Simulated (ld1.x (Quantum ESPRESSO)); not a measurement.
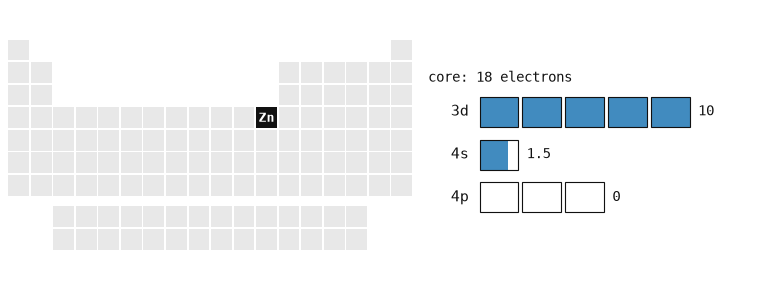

Left, the place of zinc in the periodic table; right, the valence shells of the reference configuration: a box for each of the 2l + 1 orbitals, shaded by the share of the shell that is filled, with the electron count at the right.

Pseudopotential generation: Zn (part 1 of 2)

System: zinc (Zn, Z = 30), core [Ar], reference valence 3d10 4s1.5 4p0 (an ion of charge +0.5), valence charge 12.
Method: PAW potential, PW91, scalar-relativistic, made with ld1.x (Quantum ESPRESSO) 7.5.

**The input**
```
 &input
   title='Zn', zed=30., rel=1, dft='PW91', iswitch=3,
   config='[Ar] 3d10 4s1.5 4p0',
   nld=3, rlderiv=3.05, eminld=-3.0, emaxld=5.0, deld=0.02
 /
 &inputp
   pseudotype=3, lpaw=.true., tm=.true., lloc=-1, rcloc=2.25,
   nlcc=.true., rcore=0.75,
   which_augfun='PSQ', rmatch_augfun_nc=.true.,
   file_pseudopw='Zn.UPF', file_wfcaegen='ae.wfc', file_wfcncgen='nc.wfc', file_beta='beta', file_chi='chi', file_wfcusgen='us.wfc'
 /
6
4S  1  0   1.50   0.00  1.25  2.36  0.0
4S  1  0   0.00   0.25  1.25  2.36  0.0
4P  2  1   0.00   0.00  2.50  2.80  0.0
4P  2  1   0.00   0.40  2.50  2.80  0.0
3D  3  2  10.00   0.00  1.30  1.60  0.0
3D  3  2   0.00  -0.60  1.30  1.60  0.0
 &test
   configts(1)='3d10 4s1.5 4p0'
 /
```

**Input of the test run**
```
 &input
   title='Zn', zed=30., rel=1, dft='PW91', iswitch=2,
   config='[Ar] 3d10 4s1.5 4p0'
 /
 &test
   file_pseudo='Zn.UPF', nconf=8,
   configts(1)='3d10 4s1.5 4p0',
   configts(2)='3d10 4s2 4p0',
   configts(3)='3d10 4s1 4p0',
   configts(4)='3d10 4s0 4p0',
   configts(5)='3d10 4s0 4p2',
   configts(6)='3d9 4s0 4p0',
   configts(7)='3d10 4s1 4p1',
   configts(8)='3d8 4s0 4p0'
 /
```

Command:
```bash
ld1.x < Zn.in > Zn.out
```

**The program's output**
```
     Program LD1 v.7.5
     --------------------------- All-electron run ----------------------------

     Zn
     scalar relativistic calculation

     atomic number is 30.00
     dft =PW91   lsd =0 sic =0 latt =0  beta=0.20 tr2=1.0E-14
     Exchange-correlation= PW91
                           (   1   4   2   2   0   0   0)
     mesh =1201 r(mesh) =  99.36527 a.u. xmin = -7.00 dx = 0.01250
     1 Ry =  13.60569312 eV, c = 137.03599908

     n l     nl                  e(Ry)          e(Ha)          e(eV)
     1 0     1S 1( 2.00)      -700.6119      -350.3060     -9532.3112
     2 0     2S 1( 2.00)       -85.4892       -42.7446     -1163.1397
     2 1     2P 1( 6.00)       -74.1632       -37.0816     -1009.0411
     3 0     3S 1( 2.00)        -9.8388        -4.9194      -133.8641
     3 1     3P 1( 6.00)        -6.4749        -3.2374       -88.0953
     3 2     3D 1(10.00)        -1.0905        -0.5453       -14.8375
     4 0     4S 1( 1.50)        -0.7288        -0.3644        -9.9160
     4 1     4P 1( 0.00)        -0.3165        -0.1582        -4.3059

     final scf error:  1.5E-15 reached in  26 iterations

     Etot =   -3592.607617 Ry,   -1796.303808 Ha,  -48879.916745 eV

     Ekin =    3649.756508 Ry,    1824.878254 Ha,   49657.467020 eV
     Encl =   -8646.527927 Ry,   -4323.263963 Ha, -117642.005553 eV
     Eh   =    1547.863980 Ry,     773.931990 Ha,   21059.762301 eV
     Exc  =    -143.700177 Ry,     -71.850089 Ha,   -1955.140513 eV

     normalization and overlap integrals

     s(1S/1S) =  1.000000  <r> =   0.0503  <r2> =    0.0034  r(max) =   0.0329
     s(2S/2S) =  1.000000  <r> =   0.2262  <r2> =    0.0604  r(max) =   0.1894
     s(2P/2P) =  1.000000  <r> =   0.1982  <r2> =    0.0482  r(max) =   0.1513
     s(3S/3S) =  1.000000  <r> =   0.6812  <r2> =    0.5364  r(max) =   0.5908
     s(3P/3P) =  1.000000  <r> =   0.7134  <r2> =    0.6018  r(max) =   0.5908
     s(3D/3D) =  1.000000  <r> =   0.9043  <r2> =    1.1042  r(max) =   0.5691
     s(4S/4S) =  1.000000  <r> =   2.5087  <r2> =    7.3215  r(max) =   2.0366
     s(4P/4P) =  1.000000  <r> =   3.5472  <r2> =   14.8905  r(max) =   2.7492

     ------------------------ End of All-electron run ------------------------

     --------------------- Generating PAW atomic setup --------------------

      Generating local potential from pseudized AE potential:
      Matching radius rcloc =   2.2500

      Local pseudo, rcloc= 2.223 Estimated cut-off energy=     4.78 Ry

      Computing core charge for nlcc:

       r > 0.76 : true rho core
       r < 0.76 : rho core = a sin(br)/r    a=  21.49  b=   3.20

      Integrated core pseudo-charge :   8.19
      Wfc-us  4S rcutus= 2.337  Estimated cut-off energy=     8.46 Ry
      Wfc-us  4S rcutus= 2.337  Estimated cut-off energy=    10.85 Ry
      Wfc-us  4P rcutus= 2.784  Estimated cut-off energy=     9.68 Ry
      Wfc-us  4P rcutus= 2.784  Estimated cut-off energy=    11.48 Ry
      Wfc-us  3D rcutus= 1.606  Estimated cut-off energy=    45.65 Ry
      Wfc-us  3D rcutus= 1.606  Estimated cut-off energy=    58.34 Ry

     Required augmentation: PSQ   radius:    2.800000

     Q pseudized with Bessel functions
     Expected ecutrho=     243.2170 due to l1=  2   l2=  2

     Estimated PAW energy = -244.339461 Ryd

     The PAW screened D coefficients
     0.89668     0.77120     0.00000     0.00000     0.00000     0.00000
     0.77120     0.66838     0.00000     0.00000     0.00000     0.00000
     0.00000     0.00000     0.15014     0.15099     0.00000     0.00000
     0.00000     0.00000     0.15099     0.15518     0.00000     0.00000
     0.00000     0.00000     0.00000     0.00000    -2.60077    -1.35207
     0.00000     0.00000     0.00000     0.00000    -1.35207    -0.71301

     The PAW descreened D coefficients (US)
     0.35877     0.28584     0.00000     0.00000     0.00000     0.00000
     0.28584     0.22921     0.00000     0.00000     0.00000     0.00000
     0.00000     0.00000     0.00761    -0.04430     0.00000     0.00000
     0.00000     0.00000    -0.04430    -0.08382     0.00000     0.00000
     0.00000     0.00000     0.00000     0.00000     0.15237     0.22126
     0.00000     0.00000     0.00000     0.00000     0.22126     0.18226

     ------------------- End of pseudopotential generation -------------------

     --------------------------- All-electron run ----------------------------

     Zn
     scalar relativistic calculation

     atomic number is 30.00
     dft = SLA  PW   GGX  GGC   lsd =0 sic =0 latt =0  beta=0.20 tr2=1.0E-14
     Exchange-correlation=  SLA  PW   GGX  GGC
                           (   1   4   2   2   0   0   0)
     mesh =1201 r(mesh) =  99.36527 a.u. xmin = -7.00 dx = 0.01250
     1 Ry =  13.60569312 eV, c = 137.03599908

     n l     nl                  e(Ry)          e(Ha)          e(eV)
     1 0     1S 1( 2.00)      -700.6119      -350.3060     -9532.3112
     2 0     2S 1( 2.00)       -85.4892       -42.7446     -1163.1397
     2 1     2P 1( 6.00)       -74.1632       -37.0816     -1009.0411
     3 0     3S 1( 2.00)        -9.8388        -4.9194      -133.8641
     3 1     3P 1( 6.00)        -6.4749        -3.2374       -88.0953
     3 2     3D 1(10.00)        -1.0905        -0.5453       -14.8375
     4 0     4S 1( 1.50)        -0.7288        -0.3644        -9.9160
     4 1     4P 1( 0.00)        -0.3165        -0.1582        -4.3059

     final scf error:  1.5E-15 reached in  26 iterations

     Etot =   -3592.607617 Ry,   -1796.303808 Ha,  -48879.916745 eV

     Ekin =    3649.756508 Ry,    1824.878254 Ha,   49657.467020 eV
     Encl =   -8646.527927 Ry,   -4323.263963 Ha, -117642.005553 eV
     Eh   =    1547.863980 Ry,     773.931990 Ha,   21059.762301 eV
     Exc  =    -143.700177 Ry,     -71.850089 Ha,   -1955.140513 eV

     normalization and overlap integrals

     s(1S/1S) =  1.000000  <r> =   0.0503  <r2> =    0.0034  r(max) =   0.0329
     s(2S/2S) =  1.000000  <r> =   0.2262  <r2> =    0.0604  r(max) =   0.1894
     s(2P/2P) =  1.000000  <r> =   0.1982  <r2> =    0.0482  r(max) =   0.1513
     s(3S/3S) =  1.000000  <r> =   0.6812  <r2> =    0.5364  r(max) =   0.5908
     s(3P/3P) =  1.000000  <r> =   0.7134  <r2> =    0.6018  r(max) =   0.5908
     s(3D/3D) =  1.000000  <r> =   0.9043  <r2> =    1.1042  r(max) =   0.5691
     s(4S/4S) =  1.000000  <r> =   2.5087  <r2> =    7.3215  r(max) =   2.0366
     s(4P/4P) =  1.000000  <r> =   3.5472  <r2> =   14.8905  r(max) =   2.7492

     ------------------------ End of All-electron run ------------------------

     Computing logarithmic derivative in   3.05742
     Computing logarithmic derivative in   3.05742
     Computing the partial wave expansion
     R is outside the sphere for l=    0 j= 0.00
     R is outside the sphere for l=    0 j= 0.00
     R is outside the sphere for l=    1 j= 0.00
     R is outside the sphere for l=    1 j= 0.00
     R is outside the sphere for l=    2 j= 0.00
     R is outside the sphere for l=    2 j= 0.00

     ---------------------- Testing the pseudopotential ----------------------

     Zn
     scalar relativistic calculation

     atomic number is 30.00   valence charge is 12.00
     dft = SLA  PW   GGX  GGC   lsd =0 sic =0 latt =0  beta=0.20 tr2=1.0E-14
     mesh =1201 r(mesh) =  99.36527 xmin = -7.00 dx = 0.01250

     n l     nl             e AE (Ry)        e PS (Ry)    De AE-PS (Ry)
     3 2     3D   1(10.00)       -1.09054       -1.09054        0.00000
     1 0     4S   1( 1.50)       -0.72881       -0.72881        0.00000
     2 1     4P   1( 0.00)       -0.31648       -0.31648        0.00000

     eps = 4.0E-16  iter =  4

     Etot =   -3592.607617 Ry,   -1796.303808 Ha,  -48879.916745 eV
     Etotps =  -244.339465 Ry,    -122.169733 Ha,   -3324.407780 eV

     Ekin =     226.579173 Ry,     113.289586 Ha,    3082.766693 eV
     Encl =    -446.298892 Ry,    -223.149446 Ha,   -6072.205765 eV
     Ehrt =     119.080428 Ry,      59.540214 Ha,    1620.171757 eV
     Ecxc =    -143.700174 Ry,     -71.850087 Ha,   -1955.140466 eV
     (Ecc =     -16.429360 Ry,      -8.214680 Ha,    -223.532828 eV)

     ---------------------- End of pseudopotential test ----------------------
```

**Output of the test run (extracts)**
```
     ---------------------- Testing the pseudopotential ----------------------

     Zn
     scalar relativistic calculation

     atomic number is 30.00   valence charge is 12.00
     dft =SLA  PW   GGX  GGC   lsd =0 sic =0 latt =0  beta=0.20 tr2=1.0E-14
     mesh =1201 r(mesh) =  99.36527 xmin = -7.00 dx = 0.01250

     n l     nl             e AE (Ry)        e PS (Ry)    De AE-PS (Ry)
     3 2     3D   1(10.00)       -1.09054       -1.09054        0.00000
     1 0     4S   1( 1.50)       -0.72881       -0.72881        0.00000
     2 1     4P   1( 0.00)       -0.31648       -0.31648        0.00000

     eps = 5.7E-16  iter =  4

     Etot =   -3592.607617 Ry,   -1796.303808 Ha,  -48879.916746 eV
     Etotps =  -244.339465 Ry,    -122.169732 Ha,   -3324.407777 eV

     Ekin =     226.579173 Ry,     113.289586 Ha,    3082.766696 eV
     Encl =    -446.298892 Ry,    -223.149446 Ha,   -6072.205763 eV
     Ehrt =     119.080428 Ry,      59.540214 Ha,    1620.171757 eV
     Ecxc =    -143.700174 Ry,     -71.850087 Ha,   -1955.140466 eV
     (Ecc =     -16.429360 Ry,      -8.214680 Ha,    -223.532828 eV)

     ---------------------- End of pseudopotential test ----------------------

     ---------------------- Testing the pseudopotential ----------------------

     Zn
     scalar relativistic calculation

     atomic number is 30.00   valence charge is 12.00
     dft =SLA  PW   GGX  GGC   lsd =0 sic =0 latt =0  beta=0.20 tr2=1.0E-14
     mesh =1201 r(mesh) =  99.36527 xmin = -7.00 dx = 0.01250

     n l     nl             e AE (Ry)        e PS (Ry)    De AE-PS (Ry)
     3 2     3D   1(10.00)       -0.75153       -0.75227        0.00074
     1 0     4S   1( 2.00)       -0.44436       -0.44424       -0.00012
     2 1     4P   1( 0.00)       -0.08619       -0.08617       -0.00003

     eps = 6.5E-16  iter = 11

     Etot =   -3592.899891 Ry,   -1796.449945 Ha,  -48883.893332 eV
     Etotps =  -244.631738 Ry,    -122.315869 Ha,   -3328.384358 eV
     dEtot_ae =      -0.292274 Ry
     dEtot_ps =      -0.292273 Ry,   Delta E=      -0.000000 Ry

     Ekin =     226.682711 Ry,     113.341356 Ha,    3084.175406 eV
     Encl =    -450.441948 Ry,    -225.220974 Ha,   -6128.574909 eV
     Ehrt =     123.028475 Ry,      61.514237 Ha,    1673.887676 eV
     Ecxc =    -143.900977 Ry,     -71.950488 Ha,   -1957.872531 eV
     (Ecc =     -16.429360 Ry,      -8.214680 Ha,    -223.532828 eV)

     ---------------------- End of pseudopotential test ----------------------

     ---------------------- Testing the pseudopotential ----------------------

     Zn
     scalar relativistic calculation

     atomic number is 30.00   valence charge is 12.00
     dft =SLA  PW   GGX  GGC   lsd =0 sic =0 latt =0  beta=0.20 tr2=1.0E-14
     mesh =1201 r(mesh) =  99.36527 xmin = -7.00 dx = 0.01250

     n l     nl             e AE (Ry)        e PS (Ry)    De AE-PS (Ry)
     3 2     3D   1(10.00)       -1.46016       -1.45931       -0.00085
     1 0     4S   1( 1.00)       -1.03419       -1.03442        0.00023
     2 1     4P   1( 0.00)       -0.57641       -0.57654        0.00013

     eps = 4.4E-15  iter =  9

     Etot =   -3592.167691 Ry,   -1796.083845 Ha,  -48873.931244 eV
     Etotps =  -243.899439 Ry,    -121.949720 Ha,   -3318.420922 eV
     dEtot_ae =       0.439926 Ry
     dEtot_ps =       0.440026 Ry,   Delta E=      -0.000099 Ry

     Ekin =     226.348804 Ry,     113.174402 Ha,    3079.632362 eV
     Encl =    -441.700354 Ry,    -220.850177 Ha,   -6009.639470 eV
     Ehrt =     114.939505 Ry,      57.469753 Ha,    1563.831637 eV
     Ecxc =    -143.487394 Ry,     -71.743697 Ha,   -1952.245452 eV
     (Ecc =     -16.429360 Ry,      -8.214680 Ha,    -223.532828 eV)

     ---------------------- End of pseudopotential test ----------------------

     ---------------------- Testing the pseudopotential ----------------------

     Zn
     scalar relativistic calculation

     atomic number is 30.00   valence charge is 12.00
     dft =SLA  PW   GGX  GGC   lsd =0 sic =0 latt =0  beta=0.20 tr2=1.0E-14
     mesh =1201 r(mesh) =  99.36527 xmin = -7.00 dx = 0.01250

     n l     nl             e AE (Ry)        e PS (Ry)    De AE-PS (Ry)
     3 2     3D   1(10.00)       -2.27617       -2.27352       -0.00265
     1 0     4S   1( 0.00)       -1.70104       -1.70201        0.00097
     2 1     4P   1( 0.00)       -1.16265       -1.16339        0.00074

     eps = 1.5E-15  iter =  9

     Etot =   -3590.807103 Ry,   -1795.403551 Ha,  -48855.419505 eV
     Etotps =  -242.538128 Ry,    -121.269064 Ha,   -3299.899346 eV
     dEtot_ae =       1.800514 Ry
     dEtot_ps =       1.801337 Ry,   Delta E=      -0.000822 Ry

     Ekin =     225.404861 Ry,     112.702430 Ha,    3066.789362 eV
     Encl =    -431.232901 Ry,    -215.616450 Ha,   -5867.222510 eV
     Ehrt =     106.334026 Ry,      53.167013 Ha,    1446.748125 eV
     Ecxc =    -143.044114 Ry,     -71.522057 Ha,   -1946.214323 eV
     (Ecc =     -16.429360 Ry,      -8.214680 Ha,    -223.532828 eV)

     ---------------------- End of pseudopotential test ----------------------
```

(Continued in part 2.) Outcome of the run: generated.

Time and hardware: the calculation behind this needed 1.5 s (wall time) on one thread (processor not recorded).
